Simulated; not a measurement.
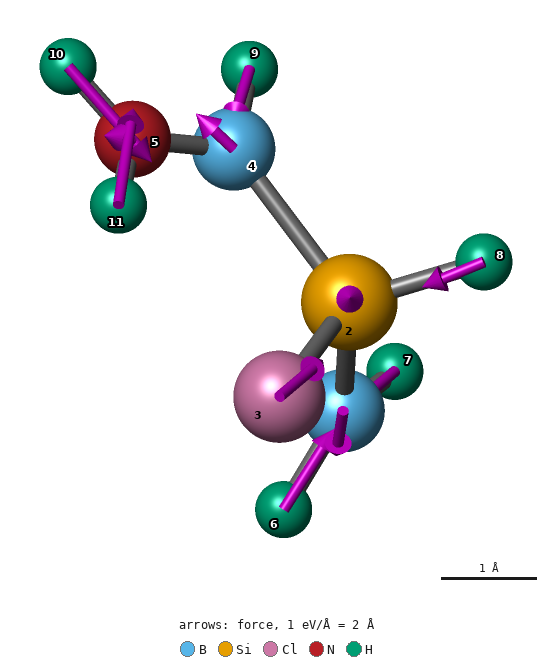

Starting geometry of B$_{2}$SiNH$_{6}$Cl with the computed forces as purple arrows. Style: ball-and-stick. Shown from a free direction.

The start comes from PBE-D4/def2-SVP.

These are results of an electronic-structure code, RKS PBE0-D4/def2-TZVP, not measurements. Settings: force threshold 0.005 eV/Å; at most 150 steps.

**Is this structure relaxed? If not, where do the atoms go?**

It isn't relaxed: the largest force vector, on an H atom, is 0.72 eV/Å. The final displacements follow the starting forces only in part (cosine between the two patterns 0.33). The energy falls by 4.78 kJ/mol in 10 accepted moves (12 points after the start). The largest force component goes from 0.62 to 0.0022 eV/Å. The line search rejected the trial steps at points 10, 11 of the run, counted from 0. The largest move after the best rigid fit is that of an H atom, 0.12 Å. By element the largest moves are H 0.12 Å, Cl 0.07 Å, Si 0.04 Å, N 0.04 Å, B 0.03 Å. Some distances before and after: Cl–Si 2.129 → 2.093 Å, B–H 1.216 → 1.194 Å, H–Si 1.511 → 1.492 Å, H–N 1.027 → 1.009 Å. Among the angles between lasting bonds that change: B–Si–H 111.3° → 109.2°. The run took about 6 core-minutes on a shared host.
